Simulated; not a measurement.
# Band structure of 1T-HfS₂ 3 layers

1T-HfS₂ 3 layers, a = 3.610 Å in the plane. The bands below were calculated with the PBE functional (a plane-wave cutoff of 420 eV and 18 × 18 × 1 k-points). Zero is the top of the valence band.

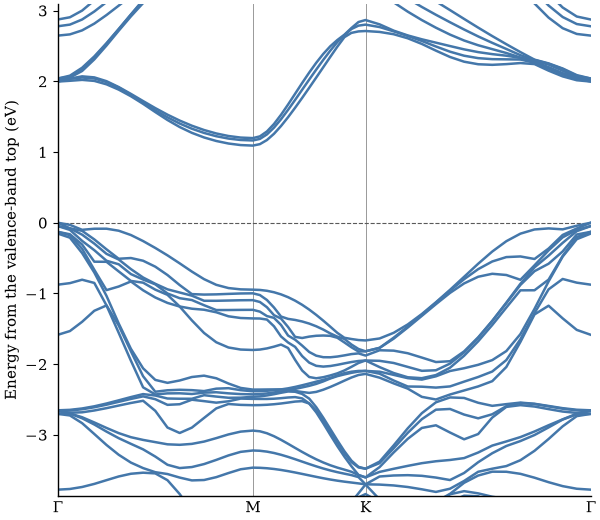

On the lines shown, the highest filled state is at Γ, the lowest empty one at M. The gap between them is 1.09 eV and indirect; the smallest vertical gap is 1.91 eV, between M and Γ (about 44 % of the way from M). PBE as a rule gives too small a gap, so the measured one is probably larger. Spin–orbit coupling is left out.

The run (SCF, bands and DOS, PBE-D3(BJ), HfS2, 9 atoms, k-mesh 18×18×1, cutoff 420 eV) took 95 s on 4 threads of Arm Neoverse N1, shared host.
